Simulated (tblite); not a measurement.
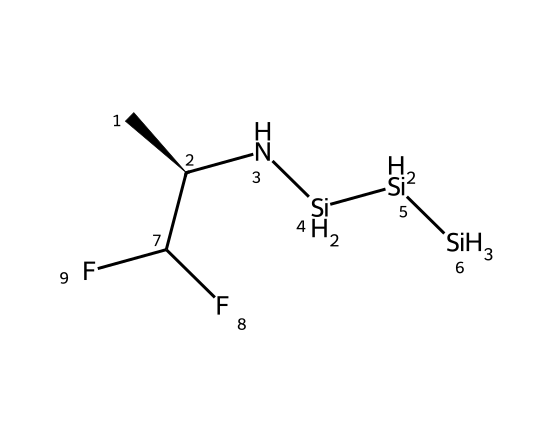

Skeletal drawing with numbered atoms; wedges and dashes mark any stereocentres. The configuration is that of a computed structure (GFN2-xTB).

> Give the R/S and E/Z labels.

C2: R.

Run time: the GFN2-xTB harmonic vibrations run behind this (22 atoms in its input) took 2.2 s of wall time on one thread of Arm Neoverse N1, with a peak memory of 0.18 GiB. The host was shared with other jobs, which can slow a run.
